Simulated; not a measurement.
# Quasi-harmonic thermodynamics of AgC (hypothetical, P4/mmm), part 2 of 3

Wanted: α(T), C_P(T) and B(T) of AgC (hypothetical) in the quasi-harmonic approximation. The crystal structure is hypothetical: it was made by swapping elements on a known structure type.

DFT PBEsol, scalar-relativistic, plane waves, PAW.

So far. Step 2 (A first coarse run): The start is under -19 GPa at this level and looks like a metal on this mesh.

**4. Relaxation**

The vibrations must be taken about the equilibrium of this functional, not about the starting cell, so the structure is relaxed.

The input, input.yaml:

```yaml
crystal:
  lattice:
    - [3.0986591827, 0.0, 0.0]
    - [0.0, 3.0986591827, 0.0]
    - [0.0, 0.0, 2.6078247111]
  atoms:
    - { symbol: Ag, position: [0.0, 0.0, 0.1445710487] }
    - { symbol: C, position: [0.5, 0.5, 0.1454289513] }
kpoints:
  mp_grid: { grid: [14, 14, 16] }
hamiltonian:
  xc: pbesol
scf:
  occupations: { method: gaussian, width: 0.1 }
output:
  forces: true
  stress: true
  eigenvalues: true
  write_density: true
  write_potential: true
  elf: true
  volumetric_format: npy
relax:
  adjacent_minimum: "off"
  f_tol: 0.005
  max_steps: 80
  cell: { stress_tol: 0.05 }
```

Launch:

```bash
$ dft run input.yaml --threads 4 --pin off --max-ram 8192MiB --backend cpu --events-out ev --progress --plain --runs-dir out
```

Numbers of over 12 decimals in the logs are rounded to 6 here.

The program printed:

```text
[...]
Crystal: 2 atoms, lattice volume = 25.040 Å³
Basis set: ecut = 420 eV, 505 PW (Γ), exchange–correlation on 48×48×36 points (8 copies of the dense FFT grid, shifted against one another)
Bands: 16, of which v1, the nominal top of the filled ones, is band 12 counted from 1 (11 counted from 0)
Symmetry: 8 space group operations
[...]
k-points: 324 of 3136 (time reversal used)
[...]
SCF iter   1: F=—  HF=-7764.430579 eV  |F-HF|=—  |Δ(HF+E_count)|=         —  Δρ=9.62e-3  dr2=2.04e-2  ethr=1.77e-3  ⟨swp⟩=4.5  Hψ=22568  notcnv=0
[...]
SCF iter   6: F=-7764.425833 eV  HF=-7764.425833 eV  |F-HF|=1.55e-11  |Δ(HF+E_count)|=   2.42e-9  Δρ=5.53e-7  dr2=4.87e-11  ethr=8.79e-11  ⟨swp⟩=4.9  Hψ=26603  notcnv=0
the search or the solves at the SCF's close seem to have found levels that the self-consistency loop had missed (the run counts 1). By its estimate they hold under 1e-12 electrons; where the run keeps them, the occupations were computed again with them
SCF 1 converged in 6 iterations: F = -7764.425833 eV  dr2 = 4.87e-11
[...]
relax step   1: F+E_penalty+E_count = -7764.42583315 eV  Δ(F+E_penalty+E_count) = +0.000e0 eV  max|allowed force component| = 2.235e-3 eV/Å  Δτ_max = 0.0000 Å  P = +0.446 GPa  Ω = 25.040 Å³  (6 SCF iters, dr2 threshold 1.00e-7 eV, accepted)
Crystal: 2 atoms, lattice volume = 25.328 Å³
[...]
SCF iter   6: F=-7764.430880 eV  HF=-7764.430880 eV  |F-HF|=1.18e-11  |Δ(HF+E_count)|=  5.18e-11  Δρ=3.70e-7  dr2=2.35e-11  ethr=1.32e-12  ⟨swp⟩=4.0  Hψ=23626  notcnv=0
SCF 2 converged in 6 iterations: F = -7764.430880 eV  dr2 = 2.35e-11
relax step   2: F+E_penalty+E_count = -7764.43087985 eV  Δ(F+E_penalty+E_count) = -5.047e-3 eV  max|allowed force component| = 1.493e-3 eV/Å  Δτ_max = 0.0003 Å  P = -0.556 GPa  Ω = 25.328 Å³  energy of the carried Pulay correction = -3.070e-4 eV  (6 SCF iters, dr2 threshold 2.00e-7 eV, accepted)
Crystal: 2 atoms, lattice volume = 25.155 Å³
Basis set: ecut = 420 eV, 521 PW (Γ), exchange–correlation on 48×48×36 points (8 copies of the dense FFT grid, shifted against one another)
[...]
SCF iter   6: F=-7764.431811 eV  HF=-7764.431811 eV  |F-HF|=5.64e-11  |Δ(HF+E_count)|=   2.61e-9  Δρ=1.20e-6  dr2=1.14e-10  ethr=8.16e-11  ⟨swp⟩=4.5  Hψ=25538  notcnv=0
SCF 3 converged in 6 iterations: F = -7764.431811 eV  dr2 = 1.14e-10
relax step   3: F+E_penalty+E_count = -7764.43181126 eV  Δ(F+E_penalty+E_count) = -9.314e-4 eV  max|allowed force component| = 7.783e-4 eV/Å  Δτ_max = 0.0003 Å  P = +1.138 GPa  Ω = 25.155 Å³  energy of the carried Pulay correction = -1.222e-5 eV  (6 SCF iters, dr2 threshold 2.00e-7 eV, accepted)
[...]
relax step   4: F+E_penalty+E_count = -7764.43228400 eV  Δ(F+E_penalty+E_count) = -4.727e-4 eV  max|allowed force component| = 7.165e-4 eV/Å  Δτ_max = 0.0000 Å  P = +0.049 GPa  Ω = 25.323 Å³  energy of the carried Pulay correction = -2.444e-4 eV  (6 SCF iters, dr2 threshold 2.00e-7 eV, accepted)
[...]
relax step   5: F+E_penalty+E_count = -7764.43227274 eV  Δ(F+E_penalty+E_count) = +1.126e-5 eV  max|allowed force component| = 3.822e-5 eV/Å  Δτ_max = 0.0004 Å  P = -0.000 GPa  Ω = 25.338 Å³  energy of the carried Pulay correction = -2.607e-4 eV  (6 SCF iters, accepted)
[...]
relax step   6: F+E_penalty+E_count = -7764.43265118 eV  Δ(F+E_penalty+E_count) = -3.784e-4 eV  max|allowed force component| = 3.797e-5 eV/Å  Δτ_max = 0.0000 Å  P = +0.025 GPa  Ω = 25.338 Å³  stress off target by 7.42e-2 GPa  SCF on the basis re-selected at this cell (its energy is not comparable with the rows above)  (6 SCF iters)
[...]
relax step   7: F+E_penalty+E_count = -7764.43264286 eV  Δ(F+E_penalty+E_count) = +8.324e-6 eV  max|allowed force component| = 6.168e-6 eV/Å  Δτ_max = 0.0000 Å  P = +0.001 GPa  Ω = 25.348 Å³  energy of the carried Pulay correction = -1.201e-5 eV  (6 SCF iters, accepted)
[...]
SCF iter   7: F=-7764.432655 eV  HF=-7764.432655 eV  |F-HF|=9.09e-13  |Δ(HF+E_count)|=    0.00e0  Δρ=1.71e-9  dr2=3.45e-16  ethr=1.00e-12  ⟨swp⟩=1.8  Hψ=12440  notcnv=0
SCF 8 converged in 7 iterations: F = -7764.432655 eV  dr2 = 3.45e-16
relax step   8: F+E_penalty+E_count = -7764.43265505 eV  Δ(F+E_penalty+E_count) = -1.219e-5 eV  max|allowed force component| = 6.226e-6 eV/Å  Δτ_max = 0.0000 Å  P = +0.001 GPa  Ω = 25.348 Å³  stress off target by 7.72e-3 GPa  SCF on the basis re-selected at this cell (its energy is not comparable with the rows above)  (7 SCF iters)
[...]
SCF converged after 7 iterations
Free energy (F): -7764.432655 eV
[...]
Internal energy: -7764.425993 eV  (E = F + TS)
E sigma→0 (E₀):  -7764.429324 eV
Entropy (-TS):   -0.006662 eV (-3.331 meV/atom)
Fermi energy:    14.135151 eV
[...]
--- Stress (GPa, compression-positive) ---
       -0.002639      -0.000000       0.000000
       -0.000000      -0.002639       0.000000
        0.000000       0.000000       0.007722
  P = ⅓ Tr σ = 0.0008 GPa (0.008 kbar)
--- Band table (eV; the first three rows and the last of 324) ---
  k-point 0: bands = [... 8 lower, 10.1758, 10.1758, 13.4226, 13.4226, 16.3543, 18.7589, 26.8410, 28.8706]
  k-point 1: bands = [... 8 lower, 10.1146, 10.1146, 13.4698, 13.4698, 16.0941, 18.8054, 26.8597, 29.0264]
  k-point 2: bands = [... 8 lower, 9.9480, 9.9480, 13.5979, 13.5979, 15.4117, 18.9299, 26.9163, 29.2373]
  k-point 323: bands = [... 8 lower, 10.7843, 11.8401, 11.8401, 12.0658, 13.3432, 20.0475, 23.5237, 24.4267]
--- Relaxed structure (6 steps of the walk, 6 accepted, 2 SCFs on fresh bases) ---
[...]
cell:  # Å, volume = 25.3484 Å³
    - [3.080499, 0, 0]
    - [0.0, 3.080499, 0.0]
    - [0, 0.0, 2.671215]
  atoms:
    - { symbol: Ag, position: [0, 0.0, 0.145001] }
    - { symbol: C, position: [0.500000, 0.500000, 0.144999] }
```

Run time: 28 s. Hardware: 4 threads of Arm Neoverse V1, shared host; peak memory 0.47 GiB.

Relaxation path:

| step | energy less that of the first step (eV) | largest force component (eV/Å) | pressure (GPa) | volume (Å³) |
| --- | --- | --- | --- | --- |
| 1 | 0.0000 | 0.0022 | 0.45 | 25.04 |
| 2 | -0.0050 | 0.0015 | -0.56 | 25.33 |
| 3 | -0.0060 | 0.0008 | 1.14 | 25.15 |
| 4 | -0.0065 | 0.0007 | 0.05 | 25.32 |
| 5 | -0.0064 | 0.0000 | 0.00 | 25.34 |
| 6* | -0.0068 | 0.0000 | 0.03 | 25.34 |
| 7 | -0.0068 | 0.0000 | 0.00 | 25.35 |
| 8* | -0.0068 | 0.0000 | 0.00 | 25.35 |

Relaxation steps marked * repeat the geometry before them on a plane-wave basis chosen anew for their cell, so energy and pressure can jump there.

Forces are held to the 8 operations that the run works with; a distortion that breaks them can't arise in this run.

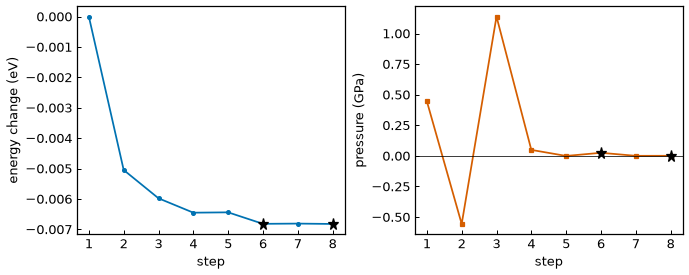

Energy and pressure along the relaxation. Stars mark steps on a basis chosen anew.

| cell as run | before | after | change |
| --- | --- | --- | --- |
| a (Å) | 3.099 | 3.080 | -0.6 % |
| b (Å) | 3.099 | 3.080 | -0.6 % |
| c (Å) | 2.608 | 2.671 | +2.4 % |
| volume (Å³/atom) | 12.52 | 12.67 | +1.2 % |

The relaxed structure:

```cif
data_structure
_symmetry_space_group_name_H-M 'P 1'
_symmetry_Int_Tables_number 1
_cell_length_a 3.0805
_cell_length_b 3.0805
_cell_length_c 2.6712
_cell_angle_alpha 90.000
_cell_angle_beta 90.000
_cell_angle_gamma 90.000
_cell_volume 25.35
loop_
_atom_site_label
_atom_site_type_symbol
_atom_site_fract_x
_atom_site_fract_y
_atom_site_fract_z
_atom_site_occupancy
Ag1 Ag 0.00000 0.00000 0.14500 1
C2 C 0.50000 0.50000 0.14500 1
```

Numbers from this step:

| Quantity | Value |
| --- | --- |
| pressure | 8.15e-4 GPa |
| volume per atom | 12.67 Å³ |

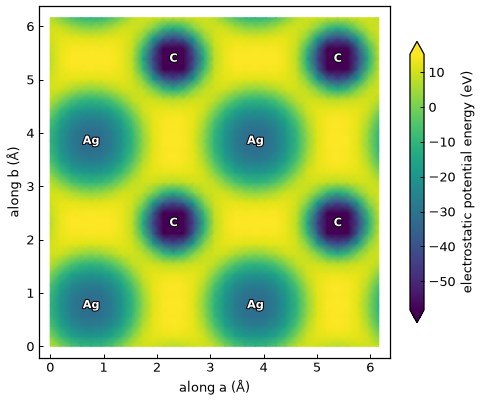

Electrostatic potential energy in the ab plane at fractional z = 0.145, with atoms of Ag and C within 0.2 Å of it. With pseudopotentials it is smooth inside the atoms' cores, unlike the true potential. The map starts off the cell's origin, so that atoms lie inside it.

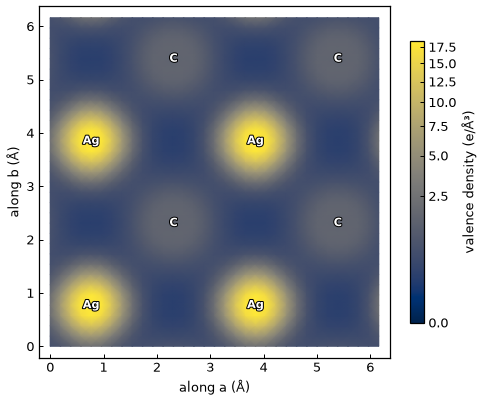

Valence density in the ab plane at fractional z = 0.145, with atoms of Ag and C within 0.2 Å of it. It is the smooth field of the valence electrons, not physical close to the nuclei. The map starts off the cell's origin, so that atoms lie inside it. The colour scale is stretched toward low values.

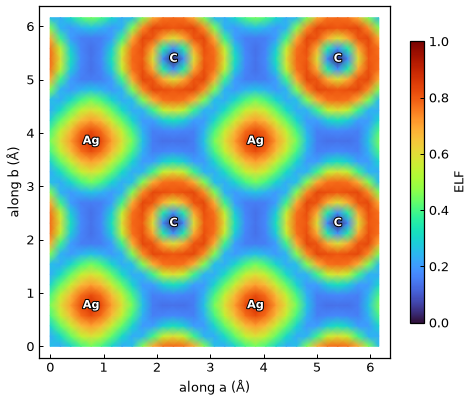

ELF in the ab plane at fractional z = 0.145, with atoms of Ag and C within 0.2 Å of it. It is the smooth field of the valence electrons, not physical close to the nuclei. The map starts off the cell's origin, so that atoms lie inside it.

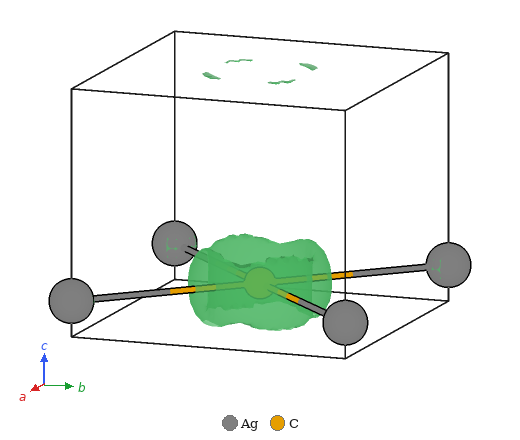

Surface of ELF = 0.79.

The relaxation ends with a pressure of 0.00 GPa.

**5. Tight relaxation**

The relaxation is repeated with tighter thresholds on force and stress, since phonons are sensitive to what is left; a change of mesh or smearing in the input moves the cell too.

The input, input.yaml:

```yaml
crystal:
  lattice:
    - [3.0804985335, 0.0, 0.0]
    - [0.0, 3.0804985335, 0.0]
    - [0.0, 0.0, 2.6712151803]
  atoms:
    - { symbol: Ag, position: [0.0, 0.0, 0.1450014256] }
    - { symbol: C, position: [0.5, 0.5, 0.1449985744] }
kpoints:
  mp_grid: { grid: [16, 16, 16] }
hamiltonian:
  xc: pbesol
scf:
  occupations: { method: methfessel_paxton, width: 0.2 }
output:
  forces: true
  stress: true
  eigenvalues: true
relax:
  adjacent_minimum: "off"
  f_tol: 0.001
  max_steps: 60
  cell: { stress_tol: 0.01 }
```

The program printed:

```text
[...]
k-point 404: bands = [... 8 lower, 10.8216, 11.8822, 11.8822, 12.0750, 13.3647, 20.0748, 23.5887, 24.4622]
--- Relaxed structure (4 steps of the walk, 4 accepted, 1 SCFs on fresh bases) ---
[...]
cell:  # Å, volume = 25.3117 Å³
    - [3.082228, 0.0, 0.0]
    - [0.0, 3.082228, 0.0]
    - [0.0, 0.0, 2.664356]
  atoms:
    - { symbol: Ag, position: [0, 0, 0.145] }
    - { symbol: C, position: [0.5, 0.5, 0.145] }
[key lines of the parts left out:]
SCF converged after 5 iterations
Free energy (F): -7764.428071 eV
Fermi energy:    14.156222 eV
P = ⅓ Tr σ = -0.0004 GPa (-0.004 kbar)
```

Wall time 11 s (4 threads); peak memory 0.45 GiB; 41 s of CPU time.

Step by step:

```csv
step,energy less that of the first step (eV),largest force component (eV/Å),pressure (GPa),volume (Å³)
1,0.0000,0.0000,-0.05,25.35
2,-0.0001,0.0000,0.05,25.32
3,-0.0001,0.0000,-0.04,25.32
4,-0.0001,0.0000,0.00,25.31
5*,-0.0001,0.0000,0.00,25.31
```

Relaxation steps marked * repeat the geometry before them on a plane-wave basis chosen anew for their cell, so energy and pressure can jump there.

Forces are held to the 16 operations that the run works with; a distortion that breaks them can't arise in this run.

| conventional cell, symmetrised | before | after | change |
| --- | --- | --- | --- |
| a (Å) | 3.080 | 3.082 | +0.1 % |
| b (Å) | 3.080 | 3.082 | +0.1 % |
| c (Å) | 2.671 | 2.664 | -0.3 % |
| volume (Å³/atom) | 12.67 | 12.66 | -0.1 % |

Final coordinates:

```xyz
2
Lattice="3.0822 0.0000 0.0000 0.0000 3.0822 0.0000 0.0000 0.0000 2.6644" Properties=species:S:1:pos:R:3 pbc="T T T"
Ag    0.0000    0.0000    0.3863
C     1.5411    1.5411    0.3863
```

This step gave:

```
pressure        : -4.39e-4 GPa
volume per atom : 12.66 Å³
```

The residual pressure is -4.4e-4 GPa, small enough for phonons.

**6. Phonons on strained cells, q-mesh 2×2×2**

The study relaxes the crystal at several strains, solves the phonons on some of them and minimises the free energy at each temperature (static energy, vibrations, the electrons in a metal, and PV under a set pressure); the q-mesh sets how far the force constants reach.

input.yaml, the sections that differ from step 5:

```yaml
crystal:
  lattice:
    - [3.0822278451, 0.0, 0.0]
    - [0.0, 3.0822278451, 0.0]
    - [0.0, 0.0, 2.6643556052]
  atoms:
    - { symbol: Ag, position: [0.0, 0.0, 0.145] }
    - { symbol: C, position: [0.5, 0.5, 0.145] }
output:
  eigenvalues: true
phonons:
  method: dfpt
  qmesh: [2, 2, 2]
  temperatures: { t_max: 800.0, t_step: 50 }
  thermal_expansion: {}
# kpoints, hamiltonian, scf: as in step 5
# relax: removed
```

The program printed:

```text
Warning: crystal.symmetry: narrowed to the stabiliser of the run's FFT grids — unitary ops 16 → 8. A phonons.method: dfpt run fills in the rows of the dynamical matrix that it does not solve by its symmetry operations, which is exact only for operations that map its FFT grids onto themselves: filled in by any other, the frequencies could depend on the order in which like atoms are typed, or, by more than the grids' own error, on where the crystal sits among the grids' points. Excluded: 8 operations. The run can therefore solve more perturbations, solve them on more k-points, or both, and cost more. [rest of the remark cut]
The last accepted step is kept in <dir> (removed where the run ends without a failure and the disk answers)
Engine: dft, aarch64-unknown-linux-gnu
Pseudopotentials: kind: paw
Pseudopotential: Ag, paw, valence charge 19, recommended cutoff 420 eV (normal), Ag.paw
Pseudopotential: C, paw, valence charge 4, recommended cutoff 420 eV (normal), C.paw
Functional definition: PBEsol
  exchange = pbesol_x
  correlation = pbesol_c
Crystal: 2 atoms, lattice volume = 25.312 Å³
Basis set: ecut = 487.2 eV, 633 PW (Γ), exchange–correlation on 48×48×40 points (8 copies of the dense FFT grid, shifted against one another)
Bands: 16, of which v1, the nominal top of the filled ones, is band 12 counted from 1 (11 counted from 0)
Symmetry: 16 space group operations
Space group: P4/mmm (ITA 123), of the structure as read, at distance tolerance 2.9e-5 Å
k-points: 405 of 4096
Non-local potential: Ag, projectors of the file, l = 0: 3, l = 1: 2, l = 2: 2, l = 3: 1
Non-local potential: C, projectors of the file, l = 0: 2, l = 1: 2, l = 2: 1
PAW form: soft (Blöchl's): semilocal exchange-correlation on the pseudo side does not see the compensation charge
PAW frozen core: Ag, regenerated for the run's functional, and the local potential with it (the file was generated under x = pbe(κ = 0.804, μ = 0.219515), c = pbe(β = 0.066725))
PAW frozen core: C, regenerated for the run's functional, and the local potential with it (the file was generated under x = pbe(κ = 0.804, μ = 0.219515), c = pbe(β = 0.066725))
PAW one-centre angular grid: Ag, 590 points (default); XC on 64 Gauss nodes
PAW one-centre angular grid: C, 110 points (default); XC on 64 Gauss nodes
Initial density: superposition of atomic densities (neutral atoms: chi_scale 0, normalization atom), corrected by the library's trained network
Initial wavefunctions: pseudopotential atomic-orbital guess
Functional: x = pbesol(κ = 0.804, μ = 0.123457), c = pbesol(β = 0.046)
SCF iter   1: F=—  HF=-7764.436035 eV  |F-HF|=—  |Δ(HF+E_count)|=         —  Δρ=9.33e-3  dr2=1.95e-2  ethr=1.77e-3  ⟨swp⟩=4.5  Hψ=27676  notcnv=0
[...]
Harris-Foulkes:  -7764.431807 eV  (|F-HF|=0.00e0)
Internal energy: -7764.431118 eV  (E = F + TS)
E sigma→0 (E₀):  -7764.431635 eV
Entropy (-TS):   -0.000689 eV (-0.344 meV/atom)
Fermi energy:    14.155587 eV
--- Per-component energies (eV) ---
  E_band       = -277.684898
  E_kinetic    = 606.237348
  E_local      = -2622.722908  (includes V_loc(G=0)·N_el)
  E_nonlocal   = 108.351491
  E_hartree    = 1167.068666
  E_xc         = -229.530937
  E_vxc        = -291.302286  (∫ρ·V_xc dr)
  E_paw        = -3926.249339  (= ΣΔE_a)
  E_vpaw       = -412.385990  (= ΣTr[D̂ρ^β])
  E_aug_tail   = 0.000073  (compensation charges beyond the density's cutoff)
  E_ewald      = -2867.929352
  E_core_change = 0.343840  (= ΣΔE_core)
  E_smearing   = -0.000689  (= −TS)
  E_closure    = -0.000000  (closes the sum)
  Σ components = -7764.431807   (vs F -7764.431807, Δ=0.00e0)
--- Forces (eV/Å), atoms counted from 1 ---
  atom   1  Ag     0.00000000    -0.00000000     0.00000000
  atom   2  C     -0.00000000    -0.00000000     0.00000000
  max |Σ_I F_I| component: 3.10e-24 eV/Å
--- Stress (GPa, compression-positive) ---
       -0.025633       0.000000      -0.000000
        0.000000      -0.025633       0.000000
       -0.000000       0.000000       0.010539
  P = ⅓ Tr σ = -0.0136 GPa (-0.136 kbar)
--- Band table (eV; the first three rows and the last of 405) ---
  k-point 0: bands = [... 8 lower, 10.2102, 10.2102, 13.4407, 13.4407, 16.4235, 18.7661, 26.8478, 28.9601]
  k-point 1: bands = [... 8 lower, 10.1477, 10.1477, 13.4883, 13.4883, 16.1605, 18.8127, 26.8667, 29.1157]
  k-point 2: bands = [... 8 lower, 9.9779, 9.9779, 13.6185, 13.6185, 15.4723, 18.9374, 26.9237, 29.3249]
  k-point 404: bands = [... 8 lower, 10.8206, 11.8817, 11.8817, 12.0746, 13.3648, 20.0742, 23.5878, 24.4612]
── thermal expansion: 5 new cells, 5 in all ──
thermal expansion: relaxation of cell 2
thermal expansion: relaxation of cell 3
thermal expansion: relaxation of cell 4
thermal expansion: relaxation of cell 5
── thermal expansion: 3 new cells, 8 in all ──
thermal expansion: relaxation of cell 6
thermal expansion: lower-state search of cell 6
thermal expansion: electrons of cell 6
thermal expansion: phonons of cell 6
WARN: thermal expansion: vibrations_at_or_below_zero in the phonons of 1 cell: 6
this run last wrote the structure of step 1 to <dir>
--- Relaxed structure (1 steps of the walk, 1 accepted, 0 SCFs on fresh bases) ---
  F+E_penalty+E_count = -7764.43180681 eV   max|allowed force component| = 3.502e-24 eV/Å
  atoms:
    - { symbol: Ag, position: [0.0, 0.0, 0.145] }
    - { symbol: C, position: [0.5, 0.5, 0.145] }
--- Thermal expansion: 8 cells in 2 rounds, 0 GPa ---
  no lower state was reached at cell 6; its state was not examined: fill_not_monotonic
  not told: vibrations stand at or below zero in cell 6 (1.000 modes a cell, the lowest at -579.6 cm⁻¹): the crystal is at no minimum there, or its k-points are too few: type the crystal that it becomes, another pressure, or a denser kpoints.mp_grid, in a new run
  vibrations_at_or_below_zero in the phonons of 1 cell: 6
Error: vibrations stand at or below zero in cell 6 (1.000 modes a cell, the lowest at -579.6 cm⁻¹): the crystal is at no minimum there, or its k-points are too few: type the crystal that it becomes, another pressure, or a denser kpoints.mp_grid, in a new run
[key lines of the parts left out:]
SCF converged after 7 iterations
Free energy (F): -7764.431807 eV
```

Run time: 4.5 min. Hardware: 4 threads; peak memory 1.3 GiB.

The run ended with an error.

The program's message: “vibrations stand at or below zero in cell 6 (1.000 modes a cell, the lowest at -579.6 cm⁻¹): the crystal is at no minimum there, or its k-points are too few: type the crystal that it becomes, another …”

[end of part 2 of 3]

[Logs are printed without paths, hosts, clocks, repeated set-up lines and the standing remarks that a program may print on its own settings, such as how far it seeks lower states.]

[Hosts, paths, dates, database ids (printed as entryN), source tags and the programs' standing remarks are cut or masked in the printed files.]

[A step with changed settings may run another functional than the one named; its input shows which.]
